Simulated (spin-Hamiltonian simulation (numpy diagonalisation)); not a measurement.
# O₂⁻: resonance fields against angle

Each point is a computed resonance of the superoxide ion O₂⁻ at 94 GHz for one direction of the field in the zy plane. Spin S = 1/2; g = 1.9604, 1.9882 and 2.0426 along x, y and z. Nuclei are left out.

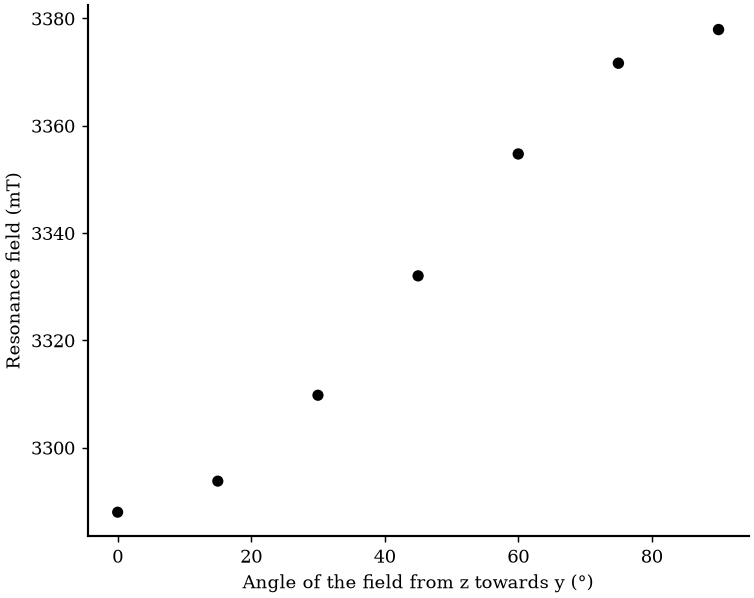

A spin 1/2 has one line at each angle. It sits at 3288.0 mT with the field along z and at 3377.9 mT along y, which gives g = 2.043 and 1.988 by hν = g μ_B B. In between g follows g² = gz² cos²θ + gy² sin²θ.
